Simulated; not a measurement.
**Single-point calculation, with input and output: BH3**

System: BH3, SMILES B.
Method: HF/LANL2DZ, RHF.

The geometry comes from this level: PBE0-D4/def2-TZVP.

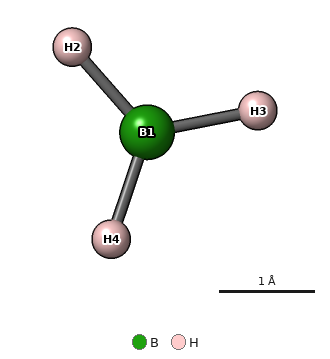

Fig. 1: The structure (ball-and-stick view, seen on its broad side; atoms are numbered from 1 in the order of the input). Bond lengths as drawn: B–H 1.19 Å.

**The input**
```yaml
crystal:
  periodic: [false, false, false]
  atoms:
    - symbol: B
      position_ang: [0.013900, -0.015100, -0.005100]
    - symbol: H
      position_ang: [0.982200, 0.381700, 0.568800]
    - symbol: H
      position_ang: [-0.276200, -1.171800, 0.043000]
    - symbol: H
      position_ang: [-0.664400, 0.744900, -0.626900]
basis:
  gaussian:
    orbitals: LANL2DZ.json
hamiltonian:
  xc: hf
output: {orbitals: {seedname: orbitals}}
```

Machine: 1 thread of AMD EPYC (Zen 5), 16 GiB of memory available, shared host.

Command:
```bash
dft run run.yaml --threads 1 --pin off --max-ram 2610MiB --events-out events.jsonl --progress --plain --runs-dir runs
```

**What the program printed**
```
Functional definition: HF
  name "HF"
  exchange = exact_x
  correlation = 0
183 factors; integrals over basis functions are off by at most 3.2e-4 eV
mean field evaluation 1: about -717.3957 eV, gradient 8.4e0 eV
mean field evaluation 2: about -717.3878 eV, gradient 8.4e0 eV
mean field evaluation 4: about -717.7321 eV, gradient 1.6e-1 eV
mean field evaluation 8: about -717.7321 eV, gradient 2.3e-4 eV
mean field -717.73205328 eV, -26.3761664618 hartree, gradient 2.7e-5 eV, S^2 0.000000; 0 other end points of the search recorded, 0 dependent functions left out
reference -717.73205328 eV, -26.3761664618 hartree; 4, 4 occupied and 11, 11 virtual orbitals, 183 factors
Total energy: -717.73205328 eV, -26.3761664618 hartree
```

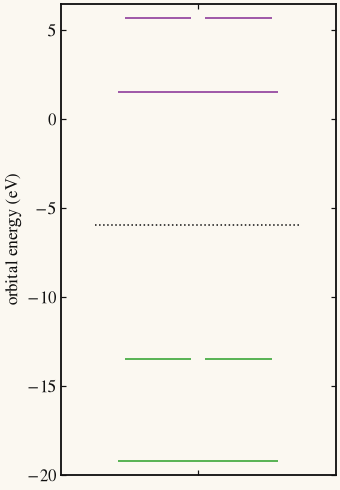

Fig. 2: Orbital energies near the frontier; the dotted line parts filled from empty levels, and levels within 0.02 eV of each other stand side by side. Highest filled −13.47 eV, lowest empty 1.54 eV, 15.01 eV apart.

**Key numbers**

```csv
quantity,value
outcome,converged
total energy,−26.376166 hartree
basis functions,15
SCF solution under orbital rotations,stable
HOMO,−13.47 eV
LUMO,1.54 eV
peak memory,0.078 GiB
```

Time and hardware: the run behind this (4 atoms in its input) took 0.04 s of wall time on one thread of AMD EPYC 9R45 (Zen 5). The machine was shared, and the program was a development build.
